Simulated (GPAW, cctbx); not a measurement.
# HgF₂: does the functional change the density? PBE, LDA and RPBE

HgF₂, cubic, space group Fm3̄m (No. 225), a = 5.639 Å. The same cell was run with PBE, LDA and RPBE in GPAW, and the bars show how far three structure factors of the conventional cell lie from those by PBE. The cell and the atoms were relaxed with PBE first. Core electrons are frozen as in free atoms.

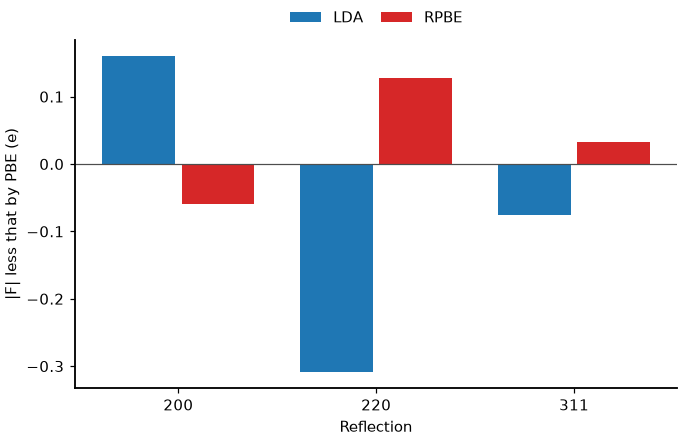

| functional | F(200) (e) | F(220) (e) | F(311) (e) |
| --- | --- | --- | --- |
| PBE | 221.302 | 303.448 | 242.756 |
| LDA | 221.463 | 303.139 | 242.681 |
| RPBE | 221.242 | 303.575 | 242.788 |

The largest difference is −0.309 e, by LDA on 220. For comparison, bonding itself changes |F| of 220 by 1.455 e with PBE, so the choice of functional is a small correction to it. Whether HgF₂ takes this structure at room conditions isn't tested here.

Unless a measurement is named, the values are calculated.

What the underlying runs cost (HgF2), all on 1 thread of Intel Xeon at 2.80GHz (Skylake/Cascade Lake), shared host:

| program | run | level | atoms | k-mesh | cutoff | runs | wall time |
| --- | --- | --- | --- | --- | --- | --- | --- |
| GPAW | SCF and density | PBE | 3 | 6×6×6 | 550 eV | 1 | 32 s |
| cctbx | structure factors | – | – | – | – | 3 | 0.85 to 1.1 s each |
| GPAW | SCF and density | LDA | 3 | 6×6×6 | 550 eV | 1 | 29 s |
| GPAW | SCF and density | RPBE | 3 | 6×6×6 | 550 eV | 1 | 31 s |

Each time is that of one step. Some steps read the files of earlier runs, which need not all be listed here.
